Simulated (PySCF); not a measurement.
C₇H₂₅FO₄Si₅

Input

```
{"job": {"xc": "PBE0", "basis": "6-31G*", "kind": "nmr", "pop": true}, "charge": 0, "multiplicity": 1}
C      3.949008    -1.676696     1.951060
O      2.658116    -1.802944     1.444207
Si     2.109006    -1.463088    -0.066362
Si     2.464972     0.728180    -0.689174
O      1.792931     0.991835    -2.138624
O      1.600478     1.679315     0.329462
C      1.686737     1.759321     1.716745
Si    -0.172602    -1.957934     0.249698
C     -0.602906    -3.726120    -0.382571
C     -0.680891    -1.926033     2.099891
Si    -1.599220    -0.414918    -0.786229
O     -0.771198    -0.252019    -2.213780
C     -1.285183     0.262025    -3.405469
Si    -2.123390     1.673757     0.091953
C     -1.195459     3.200576    -0.570509
C     -3.984159     2.097535     0.207288
F     -1.685420     1.558095     1.671082
H      3.917820    -1.882546     3.022147
H      4.338695    -0.667268     1.790209
H      4.622042    -2.389949     1.469446
H      2.824419    -2.368931    -1.006591
H      3.798241     1.321987    -0.875945
H      0.904203     0.664477    -2.295835
H      2.543383     2.372933     2.010255
H      0.771445     2.218535     2.089287
H      1.796188     0.768280     2.164670
H     -0.424224    -3.806690    -1.450782
H     -1.647580    -3.967624    -0.207249
H     -0.002807    -4.487059     0.108601
H     -0.004594    -2.532005     2.694233
H     -1.687072    -2.304910     2.257832
H     -0.647518    -0.916128     2.497402
H     -2.916787    -0.997466    -1.181081
H     -0.571872     0.062084    -4.205681
H     -2.237242    -0.214395    -3.646905
H     -1.444268     1.340301    -3.326369
H     -1.359719     4.072572     0.058451
H     -1.505337     3.460511    -1.579144
H     -0.126629     3.009519    -0.594102
H     -4.151496     3.011201     0.771539
H     -4.433160     2.227417    -0.772628
H     -4.523904     1.300797     0.710607
```

Run with:

```sh
OMP_NUM_THREADS=1 python ens_run.py task.json out
```

Geometry: GFN2-xTB.

Theory: PBE0/6-31G*, SCF density, gas phase, non-relativistic (PySCF).

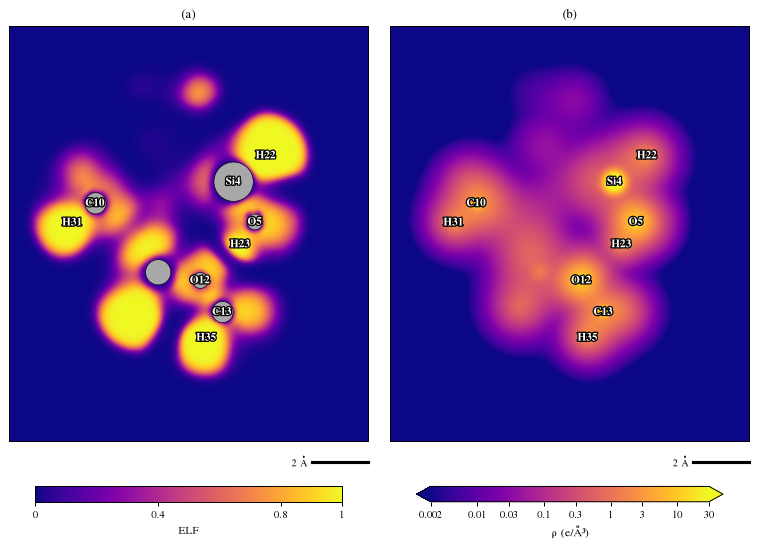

Figure 1. (a) ELF; (b) electron density on the plane of atoms Si4, O5 and H23. Grey discs cover the atomic cores in the ELF map.

Q: What does the map show?

A: Atoms in the plane: Si, O, C and H. C–O (1.40 Å): the density is about 2.1 e/Å³ at the midpoint, with its minimum of 1.8 e/Å³ about 0.5 Å from C; the ELF peaks at about 0.90 between the atoms (a shared but strongly polarised pair). Si–O (1.62 Å): the density is about 1.2 e/Å³ at the midpoint; the ELF peaks at about 0.85 between the atoms; a polar covalent bond. O–H (0.96 Å): the density is about 3.7 e/Å³ at the midpoint; the ELF climbs to about 1 towards the hydrogen, as it does in any bond to H: a covalent bond by its length. The ELF also peaks beside O5, away from the bonds: lone-pair regions.

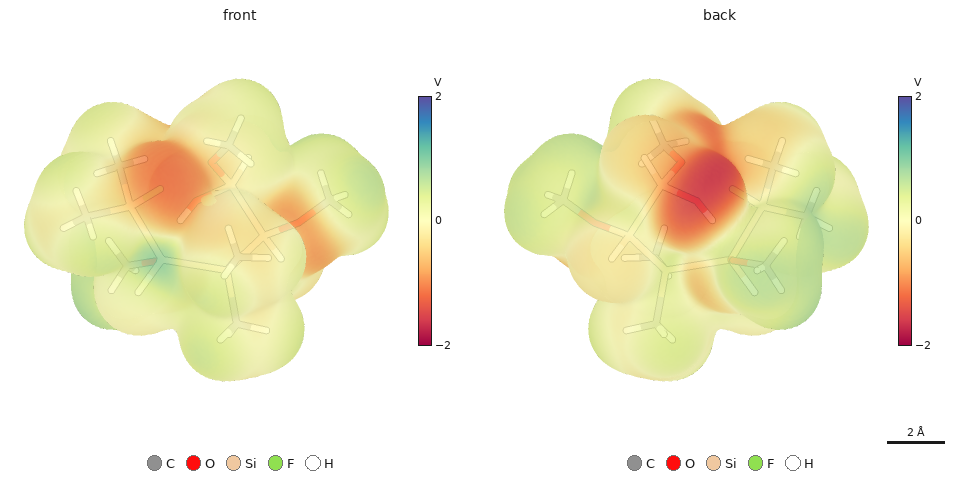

Figure 2. The electrostatic potential painted on the density surface at 0.001 e/bohr³, seen from the front and from behind; red is negative and blue positive.

Q: Where is the surface potential most negative and most positive?

A: The most negative region (about −1.6 V) lies over O5, the most positive (about +0.9 V) over Si11, C13, Si14 and H36. O5 is a likely acceptor of a hydrogen bond.

Q: How polar is the molecule by this calculation?

A: Its dipole moment is 1.53 D.

The PBE0/6-31G* NMR shielding run behind this (42 atoms in its input) took 3.4 min (wall time) on one thread of Arm Neoverse V2, with a peak memory of 2.1 GiB. The host was shared, so the time is rough.
